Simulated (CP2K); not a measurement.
# C3H6 (cyclopropane): BLYP-D3(BJ)/DZVP-MOLOPT-SR-GTH (core potential)

What is the energy change on altering one bond length of C3H6 (cyclopropane) at BLYP-D3(BJ)/DZVP-MOLOPT-SR-GTH (core potential)? 

The calculation is run with CP2K 2026.2.

### 1 The system as given

C3H6: 9 atoms, total charge 0, spin state singlet. SMILES: `C1CC1`. Geometry: relaxed at PBE0-D4/def2-TZVP.

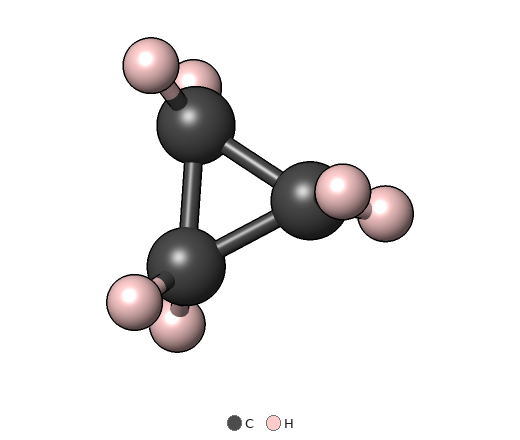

Viewed from a chosen angle; carbon dark grey, hydrogen pink.

### 2 A single-point energy at BLYP-D3(BJ)/DZVP-MOLOPT-SR-GTH (core potential)

Contents of molecule.inp:

```
&force_eval
    method QUICKSTEP
    &dft
        basis_set_file_name BASIS_MOLOPT
        potential_file_name GTH_POTENTIALS
        # Quickstep
        &qs
            method GPW
            eps_default 1.0E-10
        &end qs
        # plane-wave cutoff in Ry
        &mgrid
            cutoff 400
            rel_cutoff 50
            ngrids 4
        &end mgrid
        # no periodic images
        &poisson
            periodic NONE
            poisson_solver WAVELET
        &end poisson
        &scf
            scf_guess ATOMIC
            eps_scf 1.0E-06
            max_scf 100
            added_mos 3
            &diagonalization
                algorithm STANDARD
            &end diagonalization
            &mixing
                method PULAY_MIXING
                alpha 0.4
                nbuffer 8
            &end mixing
        &end scf
        # functional
        &xc
            &xc_functional BLYP
            &end xc_functional
            &vdw_potential
                potential_type PAIR_POTENTIAL
                &pair_potential
                    type DFTD3(BJ)
                    parameter_file_name dftd3.dat
                    reference_functional BLYP
                    r_cutoff 15
                &end pair_potential
            &end vdw_potential
        &end xc
        &print
            &moments
                periodic F
                reference COM
                max_moment 1
            &end moments
            &mo ON
                energies T
                occupation_numbers T
                ndigits 6
                &each
                    qs_scf 0
                &end each
                add_last NUMERIC
            &end mo
            &hirshfeld OFF
            &end hirshfeld
        &end print
    &end dft
    &subsys
        # box in angstrom
        &cell
            abc 13 13 13
            periodic NONE
        &end cell
        &coord
            C     -0.517900     0.019300    -0.686000
            C      0.732100     0.469600     0.003900
            C     -0.184700    -0.504300     0.676400
            H     -1.333400     0.726200    -0.773800
            H     -0.419800    -0.654400    -1.528000
            H      0.766100     1.482700     0.384900
            H      1.679800     0.102000    -0.369100
            H      0.140000    -1.533900     0.760300
            H     -0.773700    -0.153400     1.514500
        &end coord
        &topology
            &center_coordinates
            &end center_coordinates
        &end topology
        &kind C
            basis_set DZVP-MOLOPT-SR-GTH-q4
            potential GTH-BLYP-q4
        &end kind
        &kind H
            basis_set DZVP-MOLOPT-SR-GTH-q1
            potential GTH-BLYP-q1
        &end kind
    &end subsys
&end force_eval

&global
    project molecule
    run_type ENERGY
    print_level MEDIUM
&end global
```

The run is started by

```console
OMP_NUM_THREADS=1 cp2k.psmp -i molecule.inp > molecule.out 2>&1
```

Output:

```text
CP2K| version string:                                       CP2K version 2026.2
[...]
 GLOBAL| Method name                                                        CP2K
[...]
 GLOBAL| Run type                                                         ENERGY
[...]
 DFT| Spin restricted Kohn-Sham (RKS) calculation                            RKS
 DFT| Multiplicity                                                             1
[...]
 DFT| Charge                                                                   0
[...]
 FUNCTIONAL| BECKE88:
 FUNCTIONAL| LYP:
[...]
 QS| Method:                                                                 GPW
[...]
 QS| Density cutoff [a.u.]:                                                200.0
[...]
 QS| Relative density cutoff [a.u.]:                                        25.0
[...]
                             - Atoms:                                          9
[...]
                             - Spherical basis functions:                     69
[...]
 Number of electrons:                                                         18
[...]
     1 NoMix/Diag. 0.40E+00    3.1     0.89749939       -19.6221254491 -1.96E+01
[...]
    15 Pulay/Diag. 0.40E+00    2.8     0.00000045       -20.5301691862  9.05E-07
  *** SCF run converged in    15 steps ***
[...]
  Overlap energy of the core charge distribution:               0.00000227744804
  Self energy of the core charge distribution:                -48.51581092642840
  Core Hamiltonian energy:                                     15.79103402298501
  Hartree energy:                                              19.55974567623959
  Exchange-correlation energy:                                 -7.35546413943064
  Dispersion energy:                                           -0.00967609704633
  Total energy:                                               -20.53016918623273
[...]
                     Mulliken Population Analysis
 #  Atom  Element  Kind  Atomic population                           Net charge
       1     C        1          4.109337                             -0.109337
       2     C        1          4.109428                             -0.109428
       3     C        1          4.109376                             -0.109376
       4     H        2          0.945315                              0.054685
       5     H        2          0.945315                              0.054685
       6     H        2          0.945262                              0.054738
       7     H        2          0.945358                              0.054642
       8     H        2          0.945286                              0.054714
       9     H        2          0.945323                              0.054677
 # Total charge                             18.000000                  0.000000
[...]
  Dipole moment [Debye]
    X= -0.6282838E-03 Y= -0.2598466E-03 Z=  0.4436633E-04  Total=      0.0006813
 ENERGY| Total FORCE_EVAL ( QS ) energy [hartree]            -20.530169186232733
[...]
```

It took 45 s on 1 thread of Arm Neoverse V2, shared host; peak memory 2.6 GiB.

### 3 The distorted shape, same level

Contents of molecule.xyz:

```xyz
9

C     -0.547326     0.221384    -0.433433
C      0.702674     0.671684     0.256467
C     -0.214126    -0.302216     0.928967
H     -1.362826     0.928284    -0.521233
H     -0.419800    -0.654400    -1.528000
H      0.736674     1.684784     0.637467
H      1.650374     0.304084    -0.116533
H      0.110574    -1.331816     1.012867
H     -0.803126     0.048684     1.767067
```

Contents of molecule.inp:

```
&global
  project molecule
  run_type ENERGY
  print_level MEDIUM
&end global

&force_eval
  method Quickstep
  &dft
    basis_set_file_name BASIS_MOLOPT
    potential_file_name GTH_POTENTIALS
    charge 0
    multiplicity 1
    &qs
      method GPW
      eps_default 1.0E-10
    &end qs
    &mgrid
      cutoff 400
      rel_cutoff 50
      ngrids 4
    &end mgrid
    &poisson
      periodic NONE
      poisson_solver WAVELET
    &end poisson
    &scf
      scf_guess ATOMIC
      eps_scf 1.0E-06
      max_scf 80
      added_mos 3
      &diagonalization
        algorithm STANDARD
      &end diagonalization
      &mixing
        method DIRECT_P_MIXING
        alpha 0.4
      &end mixing
    &end scf
    &xc
      &xc_functional BLYP
      &end xc_functional
      &vdw_potential
        potential_type PAIR_POTENTIAL
        &pair_potential
          type DFTD3(BJ)
          parameter_file_name dftd3.dat
          reference_functional BLYP
          r_cutoff 15
        &end pair_potential
      &end vdw_potential
    &end xc
    &print
      &moments
        periodic F
        reference COM
        max_moment 1
      &end moments
      &mo ON
        energies T
        occupation_numbers T
        ndigits 6
        &each
          qs_scf 0
        &end each
        add_last NUMERIC
      &end mo
      &hirshfeld OFF
      &end hirshfeld
    &end print
  &end dft
  &subsys
    &cell
      abc [angstrom] 13.3 13.3 13.3
      periodic NONE
    &end cell
    &topology
      coord_file_name molecule.xyz
      coord_file_format XYZ
      &center_coordinates
      &end center_coordinates
    &end topology
    &kind C
      basis_set DZVP-MOLOPT-SR-GTH-q4
      potential GTH-BLYP-q4
    &end kind
    &kind H
      basis_set DZVP-MOLOPT-SR-GTH-q1
      potential GTH-BLYP-q1
    &end kind
  &end subsys
&end force_eval
```

The run is started by

```console
OMP_NUM_THREADS=1 cp2k.psmp -i molecule.inp > molecule.out 2>&1
```

Output (excerpt; [...] marks lines left out):

```text
CP2K| version string:                                       CP2K version 2026.2
[...]
 GLOBAL| Method name                                                        CP2K
[...]
 GLOBAL| Run type                                                         ENERGY
[...]
 DFT| Spin restricted Kohn-Sham (RKS) calculation                            RKS
 DFT| Multiplicity                                                             1
[...]
 DFT| Charge                                                                   0
[...]
 FUNCTIONAL| BECKE88:
 FUNCTIONAL| LYP:
[...]
 QS| Method:                                                                 GPW
[...]
 QS| Density cutoff [a.u.]:                                                200.0
[...]
 QS| Relative density cutoff [a.u.]:                                        25.0
[...]
                             - Atoms:                                          9
[...]
                             - Spherical basis functions:                     69
[...]
 Number of electrons:                                                         18
[...]
     1 P_Mix/Diag. 0.40E+00    3.4     0.89802491       -19.5630856648 -1.96E+01
[...]
    12 DIIS/Diag.  0.97E-06    2.7     0.00000071       -20.4915306591 -5.55E-12
  *** SCF run converged in    12 steps ***
[...]
  Overlap energy of the core charge distribution:               0.00000190695018
  Self energy of the core charge distribution:                -48.51581092642840
  Core Hamiltonian energy:                                     15.58586370406241
  Hartree energy:                                              19.72633043595761
  Exchange-correlation energy:                                 -7.27789188386643
  Dispersion energy:                                           -0.01002389572557
  Total energy:                                               -20.49153065905019
[...]
                     Mulliken Population Analysis
 #  Atom  Element  Kind  Atomic population                           Net charge
       1     C        1          4.172873                             -0.172873
       2     C        1          4.114145                             -0.114145
       3     C        1          4.114130                             -0.114130
[...]
  Dipole moment [Debye]
    X=  0.4856190E-01 Y= -0.4524521E-03 Z=  0.6511328E-01  Total=      0.0812293
 ENERGY| Total FORCE_EVAL ( QS ) energy [hartree]            -20.491530659050191
[...]
```

Run time: 36 s. Hardware: 1 thread of Arm Neoverse V2, shared host; peak memory 1.5 GiB.

### 4 Outcome

At BLYP-D3(BJ)/DZVP-MOLOPT-SR-GTH (core potential):

```
                                                         quantity          value
                                        first shape: total energy   -20.53017 Eh
                                       first shape: dipole moment         0.00 D
                                         first shape: HOMO energy       -6.81 eV
                                         first shape: LUMO energy        2.83 eV
                                       first shape: HOMO–LUMO gap        9.65 eV
                                   first shape: dispersion energy  -25.40 kJ/mol
                                    distorted shape: total energy   -20.49153 Eh
                                   distorted shape: dipole moment         0.08 D
                                     distorted shape: HOMO energy       -6.71 eV
                                     distorted shape: LUMO energy        1.54 eV
                                   distorted shape: HOMO–LUMO gap        8.25 eV
                               distorted shape: dispersion energy  -26.32 kJ/mol
energy change with the C1–H5 bond stretched from 1.083 to 1.408 Å       1.051 eV
```

With the C1–H5 bond stretched from 1.083 to 1.408 Å the energy rises by 1.05 eV (101 kJ/mol). The first shape isn't relaxed at this level, so the change isn't measured from a minimum.
